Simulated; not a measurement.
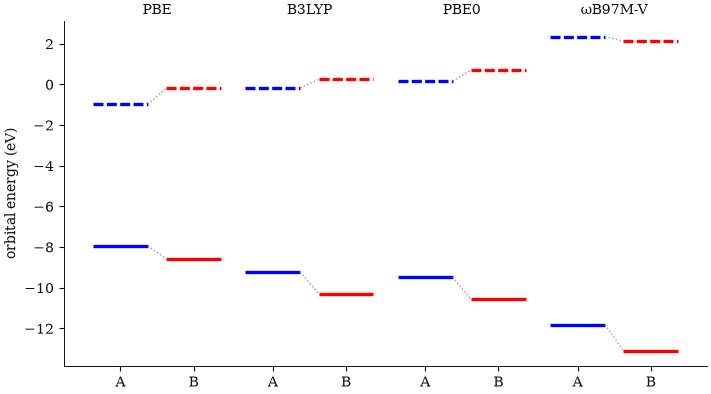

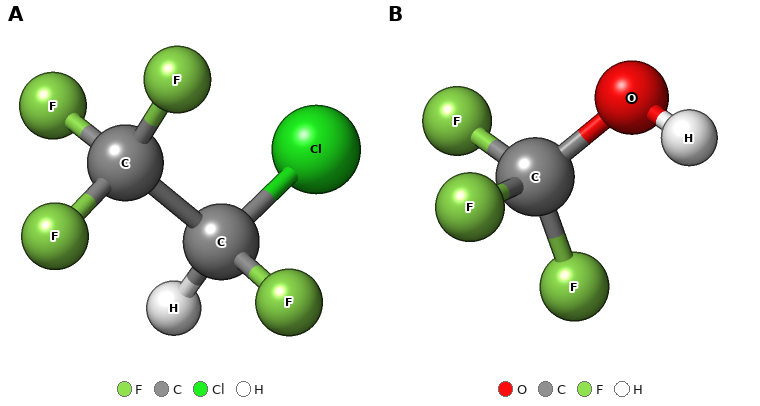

One change: A, C₂HClF₄ (SMILES F[C@H](Cl)C(F)(F)F), becomes B, CHF₃O (SMILES OC(F)(F)F). CHClF (bound through C) on C is replaced by OH. HOMO (solid) and LUMO (dashed) computed in def2-TZVPP at PBE0-D4/def2-TZVP geometries, both minima by their frequencies, gas phase. Empty levels above zero depend strongly on the basis.

What does the change do to HOMO and LUMO?

Answer. PBE: the HOMO falls by 0.63 eV, the LUMO rises by 0.79 eV, and the separation goes from 6.96 to 8.37 eV. B3LYP: the HOMO falls by 1.05 eV, the LUMO rises by 0.42 eV, and the separation goes from 9.07 to 10.54 eV. PBE0: the HOMO falls by 1.09 eV, the LUMO rises by 0.55 eV, and the separation goes from 9.64 to 11.27 eV. ωB97M-V: the HOMO falls by 1.28 eV, the LUMO falls by 0.23 eV, and the separation goes from 14.16 to 15.21 eV.

Do the functionals agree on the effect?

Answer. Not on every direction; the HOMO shift lies between −1.28 and −0.63 eV and the LUMO shift between −0.23 and 0.79 eV, while the separations themselves differ by up to 7.2 eV between functionals.
